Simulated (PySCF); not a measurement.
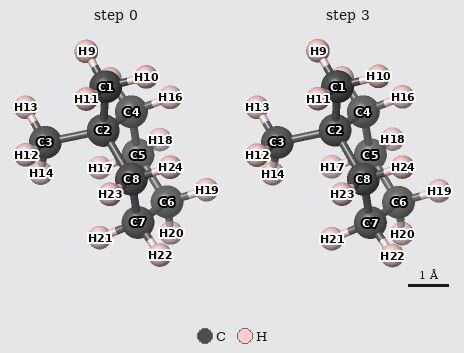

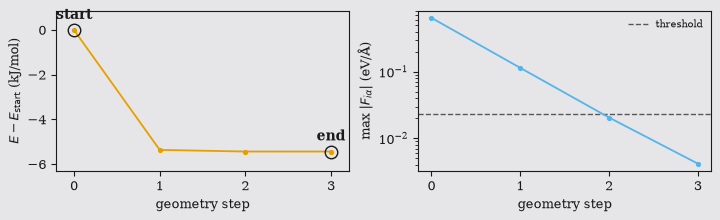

First and last geometry of a relaxation of C₈H₁₆, with the history of the run. A ball-and-stick model, seen from a free direction.

The start comes from GFN2-xTB.

These are results of PBE0-D3(BJ)/def2-SVP geometry optimisation, gas phase (PySCF 2.14.0, density-fitted response routines), not measurements. 

Question: Read the history and describe the run.

Answer: It converged. The largest move after the best rigid fit is that of an H atom, 0.043 Å. Largest moves by element: H 0.043 Å, C 0.021 Å. Some distances before and after: C–H 1.093 → 1.105 Å. Over 3 geometry steps the energy falls by 5.43 kJ/mol. The largest force component goes from 0.64 to 0.0042 eV/Å.

Time and hardware: the PBE0-D3(BJ)/def2-SVP geometry optimisation behind this (24 atoms in its input) needed 1.7 min of wall time on one thread (processor not recorded).
